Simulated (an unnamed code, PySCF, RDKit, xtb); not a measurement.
# Which structure has the formula BGeSiH2O−?, part 2 of 2

Task: start from the formula BGeSiH2O− (charge -1), draw up candidate structures, narrow them down in stages, and characterise the one that lies lowest at 298.15 K.

xtb, the unnamed code and PySCF; isolated molecules.

## 11. c685a at MP2/def2-TZVPPD

input.yaml reads:

```yaml
crystal:
  periodic: [false, false, false]
  atoms:
    - {symbol: B, position_ang: [1.697505, 0.687961, -0.825697]}
    - {symbol: Ge, position_ang: [-0.040465, 1.028018, 0.215057]}
    - {symbol: O, position_ang: [2.769554, 0.598144, -1.423136]}
    - {symbol: Si, position_ang: [-0.498986, -1.099968, -0.334038]}
    - {symbol: H, position_ang: [0.272149, -2.130456, -1.122506]}
    - {symbol: H, position_ang: [-1.774682, -1.808053, 0.074184]}
basis:
  gaussian: {orbitals: def2-TZVPPD.json}
total_charge: -1
correlation: {method: mp2, frozen_orbitals: {Si: 5, O: 1, B: 1, H: 0, Ge: 9}}
```

The basis set def2-TZVPPD is read from a file made from the Basis Set Exchange's data (not shown).

Run with:

```sh
dft run input.yaml --threads 2 --pin off --max-ram 4350MiB --events-out events.jsonl --progress --plain --runs-dir runs
```

The program printed (excerpt; [...] marks lines left out):

```text
Warning: RAYON_NUM_THREADS=2 ignored (pool sized by the plan → 2); use --threads N
Functional definition: HF
  name "HF"
[...]
1276 factors; integrals over basis functions are off by at most 8.1e-4 eV
[...]
mean field -67079.22951247 eV, -2465.1162166483 hartree, gradient 1.5e-6 eV, S^2 0.000000; 1 other end points of the search recorded, 0 dependent functions left out; unrestricted orbitals would lower it
16 core orbitals not correlated: weight in the atoms' cores, before any rotation towards them, 1.000 or more for the frozen orbitals, at most 0.000 for the correlated occupied ones
reference -67079.22951247 eV, -2465.1162166483 hartree; 15, 15 occupied and 182, 182 virtual orbitals, 1276 factors
second order -19.24610144 eV of doubles, -0.00000000 eV of singles
Total energy: -67098.47561390 eV, -2465.8234978306 hartree
```

Wall time 5.7 s (2 threads of Intel Xeon 6975P-C (Granite Rapids), shared host).

## 12. c733a at CCSD(T)/def2-SVPD

input.yaml reads:

```yaml
crystal:
  periodic: [false, false, false]
  atoms:
    - {symbol: B, position_ang: [-0.772573, -0.420670, 1.125665]}
    - {symbol: Ge, position_ang: [1.333900, 0.358415, -1.823167]}
    - {symbol: O, position_ang: [-1.520164, -0.001415, 2.002450]}
    - {symbol: Si, position_ang: [0.430544, -1.053683, -0.295517]}
    - {symbol: H, position_ang: [0.556536, -2.545313, -0.096664]}
    - {symbol: H, position_ang: [2.085860, -0.886941, -2.504168]}
basis:
  gaussian:
    orbitals: def2-SVPD
total_charge: -1
correlation:
  method: ccsd_t
  frozen_orbitals: {Si: 5, O: 1, B: 1, H: 0, Ge: 9}
```

Run with:

```sh
dft run input.yaml --threads 2 --pin off --max-ram 4350MiB --events-out events.jsonl --progress --plain --runs-dir runs
```

The program printed (excerpt; [...] marks lines left out):

```text
Warning: RAYON_NUM_THREADS=2 ignored (pool sized by the plan → 2); use --threads N
[... 2 set-up lines as earlier in the session ...]
[...]
1175 factors; integrals over basis functions are off by at most 1.1e-3 eV
[...]
mean field -67066.09905630 eV, -2464.6336812842 hartree, gradient 2.7e-6 eV, S^2 0.000000; 3 other end points of the search recorded, 0 dependent functions left out; unrestricted orbitals would lower it
[...]
16 core orbitals not correlated: weight in the atoms' cores, before any rotation towards them, 1.000 or more for the frozen orbitals, at most 0.000 for the correlated occupied ones
reference -67066.09905630 eV, -2464.6336812842 hartree; 15, 15 occupied and 90, 90 virtual orbitals, 1175 factors
second order -16.52024585 eV of doubles, -0.00000000 eV of singles
cycle   1  -16.33808347 eV  change    1.8e-1 eV  update   1.4e-1
[...]
cycle  12  -17.08427157 eV  change   -1.6e-5 eV  update   7.8e-6
perturbative correction -0.77179708 eV, -0.0283630197 hartree
Total energy: -67083.95512495 eV, -2465.2898797040 hartree
```

It took 8.4 s on 2 threads of Intel Xeon 6975P-C (Granite Rapids), shared host; peak memory 0.66 GiB.

For c685a, c733a the log finds that unrestricted Hartree-Fock orbitals lie lower, a sign to watch the closed-shell reference there.

## 13. The ranking

Energies in kcal/mol from c685a; G adds the thermal terms to the CCSD(T)/def2-SVPD + MP2/def2-TZVPPD - MP2/def2-SVPD energy. The columns left of the relaxed level are at the tight-binding geometries, except for labels with r, relaxed at the screening level.

```
 label                SMILES     spin  r2SCAN-D4/def2-SVPD  r2SCAN-D4/def2-SVPD, relaxed  HF/def2-SVPD  MP2/def2-SVPD  CCSD(T)/def2-SVPD + MP2/def2-TZVPPD - MP2/def2-SVPD     G  share at equilibrium     T1
 c685a    [O][B][Ge][SiH2] ‡  singlet                  0.0                           0.0           0.0            0.0                                                  0.0   0.0               100.0 %  0.017
 c733a       O=B[SiH]=[GeH-]  singlet                  5.4                           4.3           2.7            6.2                                                  5.9   5.1               < 0.1 %  0.020
c041ar  [B]1[O][SiH][GeH]1 ‡  singlet                 20.9                          23.3          27.9           26.7                                                 24.2  23.8               < 0.1 %  0.019
```

‡ marks the bonded skeleton alone, with all bonds drawn single: no Lewis structure was assigned that passes a check against the bond lengths.

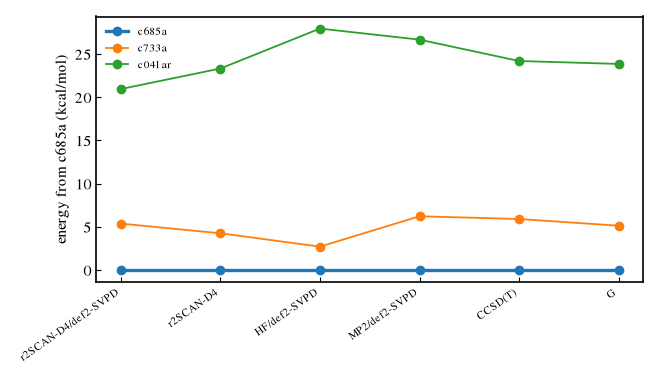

The finalists at each level, measured from c685a.

Lowest found: c685a, `[O][B][Ge][SiH2]` ‡, a singlet of point group Cs. Bond lengths: B1–Ge2 2.054 Å, B1–O3 1.231 Å, Ge2–Si4 2.245 Å, Si4–H5 1.509 Å, Si4–H6 1.515 Å. Angles: B1–Ge2–Si4 83.8°, Ge2–B1–O3 174.4°, Ge2–Si4–H5 132.1°, Ge2–Si4–H6 123.3°, H5–Si4–H6 104.6°.

```xyz
6

B     1.6975    0.6880   -0.8257
Ge   -0.0405    1.0280    0.2151
O     2.7696    0.5981   -1.4231
Si   -0.4990   -1.1000   -0.3340
H     0.2721   -2.1305   -1.1225
H    -1.7747   -1.8081    0.0742
```

‡ marks the bonded skeleton alone, with all bonds drawn single: no Lewis structure was assigned that passes a check against the bond lengths.

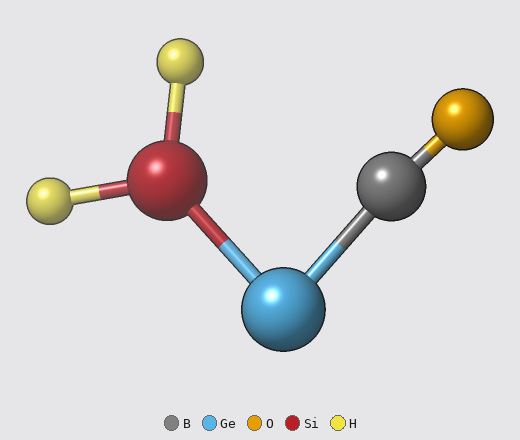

The lowest structure found, seen from a chosen angle (boron grey, germanium blue, oxygen amber, silicon red, hydrogen yellow).

## 14. Density, orbitals and dipole (PBE0/def2-TZVPD)

input.yaml reads:

```yaml
crystal:
  periodic: [false, false, false]
  atoms:
    - {symbol: B, position_ang: [1.697505, 0.687961, -0.825697]}
    - {symbol: Ge, position_ang: [-0.040465, 1.028018, 0.215057]}
    - {symbol: O, position_ang: [2.769554, 0.598144, -1.423136]}
    - {symbol: Si, position_ang: [-0.498986, -1.099968, -0.334038]}
    - {symbol: H, position_ang: [0.272149, -2.130456, -1.122506]}
    - {symbol: H, position_ang: [-1.774682, -1.808053, 0.074184]}
basis:
  gaussian:
    orbitals: def2-TZVPD
total_charge: -1
hamiltonian:
  xc: pbe0
output:
  forces: true
  orbitals: {seedname: orbitals}
```

Run with:

```sh
dft run input.yaml --threads 2 --pin off --max-ram 4350MiB --events-out events.jsonl --progress --plain --runs-dir runs
```

The program printed (excerpt; [...] marks lines left out):

```text
Warning: RAYON_NUM_THREADS=2 ignored (pool sized by the plan → 2); use --threads N
Functional definition: PBE0
  name "PBE0"
[...]
1173 factors; their error is unknown
[...]
mean field -67141.70424629 eV, -2467.4121207694 hartree, gradient 5.9e-5 eV, S^2 0.000000; 0 other end points of the search recorded, 0 dependent functions left out
[...]
reference -67141.70428426 eV, -2467.4121221649 hartree; 31, 31 occupied and 161, 161 virtual orbitals, 1173 factors
[...]
Atom 1 at    -0.040465     1.028018     0.215057 Å, force    -0.081705    -0.056808     0.021893 eV/Å
Atom 2 at     2.769554     0.598144    -1.423136 Å, force    -0.545587     0.047550     0.304741 eV/Å
Atom 3 at    -0.498986    -1.099968    -0.334038 Å, force    -0.030005    -0.074722    -0.011969 eV/Å
Atom 4 at     0.272149    -2.130456    -1.122506 Å, force    -0.068510     0.095624     0.071560 eV/Å
Atom 5 at    -1.774682    -1.808053     0.074184 Å, force     0.108871     0.052222    -0.037882 eV/Å
Dipole moment:    -0.445756     0.139808     0.286468 e Å
```

Run time: 3.6 s. Hardware: 2 threads of Intel Xeon 6975P-C (Granite Rapids), shared host.

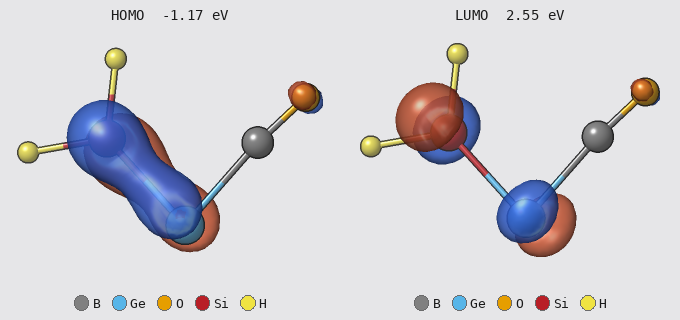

Frontier orbitals of this run, surfaces at ±0.2 Å^-3/2.

## 15. Frequencies after a tight-binding relaxation (GFN2-xTB)

start.xyz reads:

```xyz
6
c685a
B      1.697505     0.687961    -0.825697
Ge    -0.040465     1.028018     0.215057
O      2.769554     0.598144    -1.423136
Si    -0.498986    -1.099968    -0.334038
H      0.272149    -2.130456    -1.122506
H     -1.774682    -1.808053     0.074184
```

Run with:

```sh
xtb start.xyz --gfn 2 --ohess tight --chrg -1
```

The program printed (excerpt; [...] marks lines left out):

```text
[...]
         ::                     SUMMARY                     ::
         :::::::::::::::::::::::::::::::::::::::::::::::::::::
         :: total energy             -10.171582262262 Eh    ::
         :: gradient norm              0.000170711489 Eh/a0 ::
         :: HOMO-LUMO gap              1.816449908637 eV    ::
         ::.................................................::
         :: SCC energy               -10.251931468591 Eh    ::
         :: -> isotropic ES            0.169268852117 Eh    ::
         :: -> anisotropic ES         -0.004348197924 Eh    ::
         :: -> anisotropic XC         -0.004021358023 Eh    ::
         :: -> dispersion             -0.006094392930 Eh    ::
         :: repulsion energy           0.080349206328 Eh    ::
         :: add. restraining           0.000000000000 Eh    ::
         :: total charge              -1.000000000000 e     ::
         :::::::::::::::::::::::::::::::::::::::::::::::::::::
[...]
          | TOTAL ENERGY              -10.171582262271 Eh   |
          | TOTAL ENTHALPY            -10.143601962920 Eh   |
          | TOTAL FREE ENERGY         -10.181128083465 Eh   |
          | GRADIENT NORM               0.000170817660 Eh/α |
[...]
```

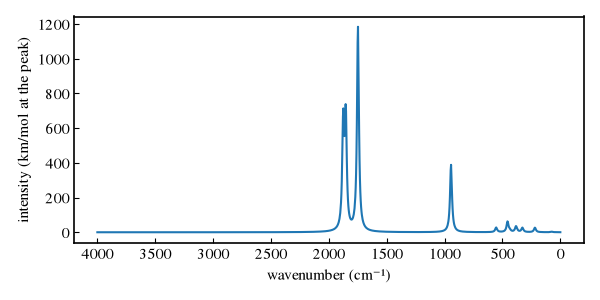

Harmonic infrared spectrum, unscaled, lines broadened by 10 cm⁻¹.

## 16. Electronic excitations (TD-B3LYP/def2-SVPD)

An in-house driver calls PySCF's response routines at TD-B3LYP/def2-SVPD; it has no typed input.

The program printed:

```text
coarse grid: 29136 points
cycle   1  E = -2467.3406259571  dE = -4.032e-01  |g| = 9.000e-01  |ddm| = 3.069e+00
cycle   2  E = -2466.0233727301  dE =  1.317e+00  |g| = 2.435e+00  |ddm| = 2.461e+00
cycle   3  E = -2467.5026977250  dE = -1.479e+00  |g| = 2.033e-01  |ddm| = 2.075e+00
cycle   4  E = -2467.5096482801  dE = -6.951e-03  |g| = 1.208e-01  |ddm| = 4.204e-01
cycle   5  E = -2467.5123168147  dE = -2.669e-03  |g| = 3.976e-02  |ddm| = 1.962e-01
cycle   6  E = -2467.5128861803  dE = -5.694e-04  |g| = 1.608e-02  |ddm| = 8.584e-02
cycle   7  E = -2467.5130077278  dE = -1.215e-04  |g| = 5.198e-03  |ddm| = 2.903e-02
cycle   8  E = -2467.5130160343  dE = -8.306e-06  |g| = 1.223e-03  |ddm| = 7.846e-03
final grid: 58128 points
cycle   9  E = -2467.5129865437  dE =  1.147e-06  |g| = 2.553e-03  |ddm| = 4.864e-03
cycle  10  E = -2467.5129803636  dE =  6.180e-06  |g| = 5.847e-03  |ddm| = 7.361e-03
cycle  11  E = -2467.5129881371  dE = -7.774e-06  |g| = 3.968e-04  |ddm| = 4.702e-03
cycle  12  E = -2467.5129881973  dE = -6.024e-08  |g| = 4.101e-05  |ddm| = 6.509e-04
cycle  13  E = -2467.5129881978  dE = -4.693e-10  |g| = 1.068e-05  |ddm| = 7.470e-05
converged SCF energy = -2467.5129881978

Static polarisability (au): isotropic 112.362, principal 84.362 110.215 142.508

Singlet excitations
state   eV       nm        f      main configurations
  1   3.3411    371.1   0.12915   H->L 0.92
  2   3.6938    335.7   0.00291   H-1->L 0.96
  3   3.8645    320.8   0.03869   H->L+2 0.86, H->L+1 0.12
  4   3.9142    316.8   0.04204   H->L+1 0.84, H->L+2 0.12
  5   4.3514    284.9   0.00296   H->L+3 0.89
  6   4.6061    269.2   0.00127   H-2->L 0.97
  7   4.9208    252.0   0.00549   H->L+5 0.93
  8   5.0226    246.9   0.05496   H-1->L+1 0.79, H->L+6 0.10, H-1->L+2 0.10

Triplet excitations (Tamm-Dancoff, eV): 1.7113 3.1167 3.5080
```

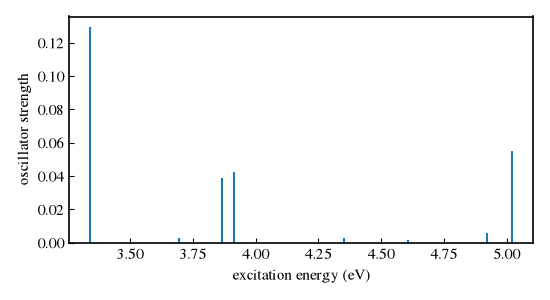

Vertical excitations as sticks.

The roots found:

```csv
excited state,energy (eV),strength
1,3.341,0.1291
2,3.694,0.0029
3,3.865,0.0387
4,3.914,0.0420
5,4.351,0.0030
6,4.606,0.0013
7,4.921,0.0055
8,5.023,0.0550
```

## 17. NMR shieldings (GIAO PBE0/pcSseg-1)

An in-house driver calls PySCF's response routines at GIAO PBE0/pcSseg-1; it has no typed input.

The program printed:

```text
coarse grid: 29136 points
cycle   1  E = -2466.9484681039  dE = -4.833e-01  |g| = 1.126e+00  |ddm| = 2.587e+00
cycle   2  E = -2466.0026498556  dE =  9.458e-01  |g| = 2.255e+00  |ddm| = 3.001e+00
cycle   3  E = -2467.0859956883  dE = -1.083e+00  |g| = 4.563e-01  |ddm| = 2.722e+00
cycle   4  E = -2467.1241580086  dE = -3.816e-02  |g| = 1.077e-01  |ddm| = 3.556e-01
cycle   5  E = -2467.1252328085  dE = -1.075e-03  |g| = 3.770e-02  |ddm| = 1.504e-01
cycle   6  E = -2467.1255911641  dE = -3.584e-04  |g| = 1.499e-02  |ddm| = 9.095e-02
cycle   7  E = -2467.1256812087  dE = -9.004e-05  |g| = 6.031e-03  |ddm| = 3.626e-02
cycle   8  E = -2467.1256949858  dE = -1.378e-05  |g| = 1.036e-03  |ddm| = 8.429e-03
cycle   9  E = -2467.1256952544  dE = -2.686e-07  |g| = 2.178e-04  |ddm| = 1.526e-03
final grid: 58128 points
cycle  10  E = -2467.1256710550  dE =  1.239e-08  |g| = 3.397e-04  |ddm| = 9.843e-04
cycle  11  E = -2467.1256709549  dE =  1.001e-07  |g| = 6.636e-04  |ddm| = 1.257e-03
cycle  12  E = -2467.1256710928  dE = -1.379e-07  |g| = 8.212e-05  |ddm| = 8.707e-04
cycle  13  E = -2467.1256710940  dE = -1.235e-09  |g| = 6.906e-06  |ddm| = 8.619e-05
cycle  14  E = -2467.1256710941  dE = -1.364e-11  |g| = 6.110e-06  |ddm| = 1.700e-05
converged SCF energy = -2467.1256710941

GIAO shielding tensors (ppm)
atom      isotropic    diamagn.    paramagn.     s11        s22        s33       span
  0 B       66.830     202.032    -135.202    -10.612      2.921    208.180    218.792
  1 Ge    1350.812    2759.539   -1408.728    174.985   1549.945   2327.504   2152.519
  2 O      -15.243     399.200    -414.443   -174.681   -150.932    279.884    454.565
  3 Si     208.089     882.129    -674.040   -257.760    408.190    473.838    731.597
  4 H       24.343      30.240      -5.897     17.871     22.893     32.266     14.395
  5 H       24.830      30.192      -5.362     18.624     23.693     32.175     13.551
```

Isotropic shieldings (absolute, not shifts):

```csv
atoms,shielding (ppm)
B1,66.8
Ge2,1350.8
O3,-15.2
Si4,208.1
H5,24.34
H6,24.83
```

## 18. One electron fewer at the same geometry (PBE0/def2-TZVPD)

Edit input.yaml of step 14 so:

```diff
@@ -12,7 +12,6 @@
     orbitals: def2-TZVPD
-total_charge: -1
+magnetization:
+  spin_polarized: true
+  initial_magnetization: 1
 hamiltonian:
   xc: pbe0
-output:
-  forces: true
-  orbitals: {seedname: orbitals}
```

Run with:

```sh
dft run input.yaml --threads 2 --pin off --max-ram 4350MiB --events-out events.jsonl --progress --plain --runs-dir runs
```

The program printed (excerpt; [...] marks lines left out):

```text
Warning: RAYON_NUM_THREADS=2 ignored (pool sized by the plan → 2); use --threads N
[... 2 set-up lines as earlier in the session ...]
[...]
1173 factors; their error is unknown
[...]
mean field -67138.82954706 eV, -2467.3064775212 hartree, gradient 3.5e-5 eV, S^2 0.755790; 2 other end points of the search recorded, 0 dependent functions left out
reference -67138.82958554 eV, -2467.3064789352 hartree; 31, 30 occupied and 161, 162 virtual orbitals, 1173 factors
Total energy: -67138.82958554 eV, -2467.3064789352 hartree
```

It took 7.5 s on 2 threads of Intel Xeon 6975P-C (Granite Rapids), shared host; peak memory 0.66 GiB.

Difference from the parent: 2.87 eV.

## 19. The triplet at the same geometry (PBE0/def2-TZVPD)

Edit input.yaml of step 18 so:

```diff
@@ -12,5 +12,6 @@
     orbitals: def2-TZVPD
+total_charge: -1
 magnetization:
   spin_polarized: true
-  initial_magnetization: 1
+  initial_magnetization: 2
 hamiltonian:
```

Run with:

```sh
dft run input.yaml --threads 2 --pin off --max-ram 4350MiB --events-out events.jsonl --progress --plain --runs-dir runs
```

The program printed (excerpt; [...] marks lines left out):

```text
Warning: RAYON_NUM_THREADS=2 ignored (pool sized by the plan → 2); use --threads N
[... 2 set-up lines as earlier in the session ...]
[...]
1173 factors; their error is unknown
[...]
mean field -67140.13139213 eV, -2467.3543194453 hartree, gradient 1.3e-5 eV, S^2 2.012584; 2 other end points of the search recorded, 0 dependent functions left out
reference -67140.13143081 eV, -2467.3543208665 hartree; 32, 30 occupied and 160, 162 virtual orbitals, 1173 factors
Total energy: -67140.13143081 eV, -2467.3543208665 hartree
```

Wall time 6 s (2 threads of Intel Xeon 6975P-C (Granite Rapids), shared host); peak memory 0.69 GiB.

It lies 1.57 eV above the singlet.

## 20. Stability of the closed-shell solution (PBE0/def2-SVP)

job.py reads:

```python
from pyscf import gto, dft

molecule = gto.M(
    atom='''
B      1.697505     0.687961    -0.825697
Ge    -0.040465     1.028018     0.215057
O      2.769554     0.598144    -1.423136
Si    -0.498986    -1.099968    -0.334038
H      0.272149    -2.130456    -1.122506
H     -1.774682    -1.808053     0.074184
''',
    basis='def2-svp',
    verbose=3,
    max_memory=3100,
    charge=-1,
    spin=0,
)

mf = dft.RKS(molecule)
mf.xc = 'pbe0'
mf = mf.density_fit(auxbasis='def2-universal-jkfit')
mf.max_cycle = 100
mf.grids.level = 3
mf.kernel()
if not mf.converged:
    mf = mf.newton().run(mf.mo_coeff, mf.mo_occ)

e_tot = mf.e_tot
print('E = %.10f Eh' % e_tot)
mo_i, mo_e, stable_i, stable_e = mf.stability(internal=True, external=True, return_status=True)
print('stable: internal', stable_i, 'external', stable_e)
```

Run with:

```sh
OMP_NUM_THREADS=2 python job.py
```

The program printed:

```text
converged SCF energy = -2466.93036650801
E = -2466.9303665080 Eh
<class 'pyscf.df.df_jk.DFRKS'> wavefunction is stable in the internal stability analysis
<class 'pyscf.df.df_jk.DFRKS'> wavefunction is stable in the real -> complex stability analysis
<class 'pyscf.df.df_jk.DFRKS'> wavefunction is stable in the RHF/RKS -> UHF/UKS stability analysis
stable: internal True external True
```

## 21. Summary of results

The summary covers parts 1 to 2.

```
                                                               quantity                                                                               value
                                                 lowest structure found                                                     [O][B][Ge][SiH2] ‡, singlet, Cs
                                                          next finalist                                  O=B[SiH]=[GeH-], singlet, 5.1 kcal/mol higher in G
                              share at equilibrium, among the finalists                                                                             100.0 %
                                                                 funnel  83 starts, 51 minima at GFN2-xTB, 8 screening runs, 4 rescued, 3 relaxed, 3 ranked
         harmonic wavenumbers, lowest and highest (r2SCAN-D4/def2-SVPD)                                                                    86 and 2110 cm⁻¹
                                    rotational constants, same geometry                                                       0.1549, 0.09015, 0.05699 cm⁻¹
                                          HOMO energy (PBE0/def2-TZVPD)                                                                            -1.17 eV
                                          LUMO energy (PBE0/def2-TZVPD)                                                                             2.55 eV
HOMO–LUMO gap (to an unbound level, set by the basis) (PBE0/def2-TZVPD)                                                                             3.72 eV
                                 lowest excitation (TD-B3LYP/def2-SVPD)                                                                 3.34 eV (f = 0.129)
                    lowest triplet excitation, same level, Tamm-Dancoff                                                                             1.71 eV
                                             vertical detachment energy                                                                             2.87 eV
                                          vertical triplet less singlet                                                                            +1.57 eV
```

**Reading.** The search ends on `[O][B][Ge][SiH2]` ‡. The margin of 5.1 kcal/mol over the next finalist is beyond the usual error of the last level; it says nothing of structures that weren't ranked. r2SCAN-D4/def2-SVPD, r2SCAN-D4/def2-SVPD, relaxed, HF/def2-SVPD and MP2/def2-SVPD already put its bonding pattern lowest among the structures in one piece. In an anion, excitations above the detachment energy lie in the continuum and hang on the basis, so they needn't be bound states. Lowest found is not proven lowest: the search is finite, and each finalist counts with one conformer. Patterns outside the rules of the enumeration were met only by chance.

‡ marks the bonded skeleton alone, with all bonds drawn single: no Lewis structure was assigned that passes a check against the bond lengths.
